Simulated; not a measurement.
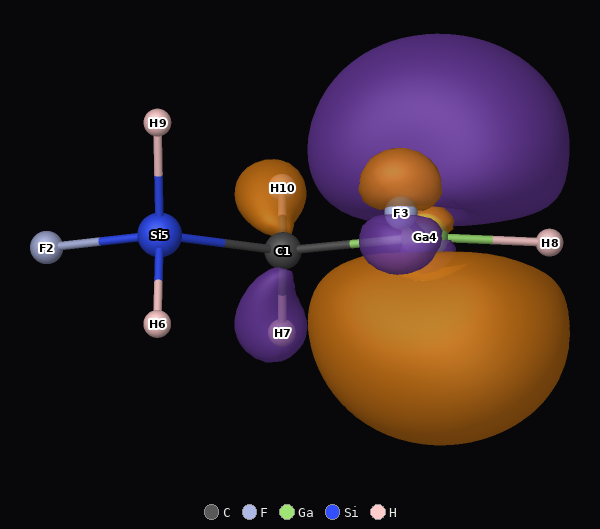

The picture shows: CH5F2GaSi (SMILES F[SiH2][CH2][GaH][F]). One frontier orbital at ±0.1 Å⁻³ᐟ² (orange and purple are the two phases), seen from one side.

Geometry: B3LYP-D3(BJ)/def2-SVP.

The calculation used isolated molecule in a Gaussian basis; Kohn-Sham density functional theory, functional PBE0.

Input file:

```
crystal:
  periodic: [false, false, false]
  atoms:
    - {symbol: C, position_ang: [0.219938, 1.197391, -0.013332]}
    - {symbol: F, position_ang: [1.845314, 1.718684, 2.274454]}
    - {symbol: F, position_ang: [-0.722302, -1.731525, -0.175225]}
    - {symbol: Ga, position_ang: [-0.802253, -0.164126, -0.999436]}
    - {symbol: Si, position_ang: [1.022074, 0.517761, 1.529727]}
    - {symbol: H, position_ang: [-0.004049, 0.031640, 2.487022]}
    - {symbol: H, position_ang: [-0.466852, 2.025553, 0.236718]}
    - {symbol: H, position_ang: [-1.644634, -0.162567, -2.312949]}
    - {symbol: H, position_ang: [2.005909, -0.541542, 1.189643]}
    - {symbol: H, position_ang: [0.980485, 1.615441, -0.696551]}
basis:
  gaussian: {orbitals: def2-TZVPD}
total_charge: 0
hamiltonian: {xc: pbe0}
output: {forces: true, orbitals: {seedname: orbitals}}
```

Launched as:

```sh
dft run input.yaml --threads 2 --pin off --max-ram 4350MiB --events-out events.jsonl --progress --plain --runs-dir runs
```

> Which orbital is it: HOMO or LUMO?

The LUMO, at −1.51 eV. It lies mainly on Ga4 (about 75 %) and H8 (about 5 %).

Run time: the run behind this (10 atoms in its input) took 6.6 s (wall time) on 2 threads of Intel Xeon 6975P-C (Granite Rapids). The host was shared with other jobs. The program was a development build.
